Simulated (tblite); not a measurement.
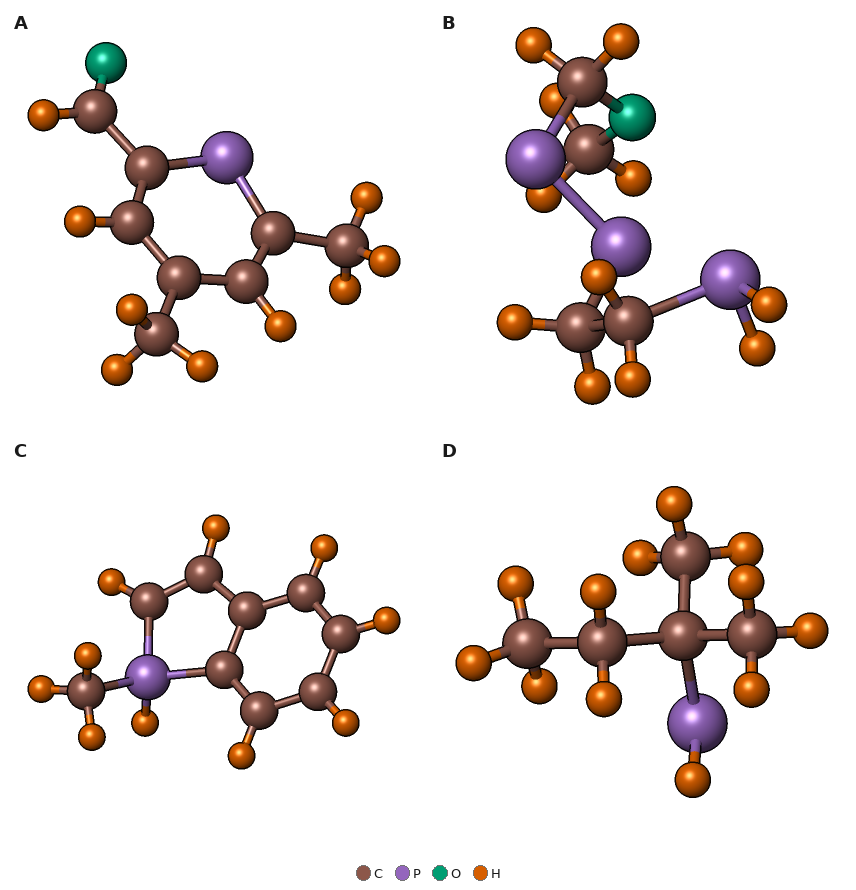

Simulated data, not a measurement (program: tblite).

```xyz
20
charge 1, multiplicity 1
C     2.6776   -1.1256   -0.3205
P     1.4948   -0.2650    0.7379
C     1.5497    1.5213    0.6667
C     0.3465    1.9873    0.2865
C    -0.6736    0.9819    0.0301
C    -1.9800    1.2006   -0.3746
C    -2.8165    0.1100   -0.5815
C    -2.3634   -1.1857   -0.3883
C    -1.0569   -1.4277    0.0234
C    -0.2235   -0.3444    0.2266
H     2.5038   -2.2010   -0.2652
H     2.5468   -0.7872   -1.3496
H     3.6935   -0.9052    0.0101
H     1.6688   -0.7177    2.0310
H     2.4188    2.1103    0.9023
H     0.1245    3.0355    0.1665
H    -2.3430    2.2054   -0.5264
H    -3.8342    0.2747   -0.8992
H    -3.0285   -2.0182   -0.5568
H    -0.7105   -2.4384    0.1778
```

Which picture belongs to the input above?

Answer. C. The file holds C9H10P(+), `C[P@H+]1C=Cc2ccccc21`.
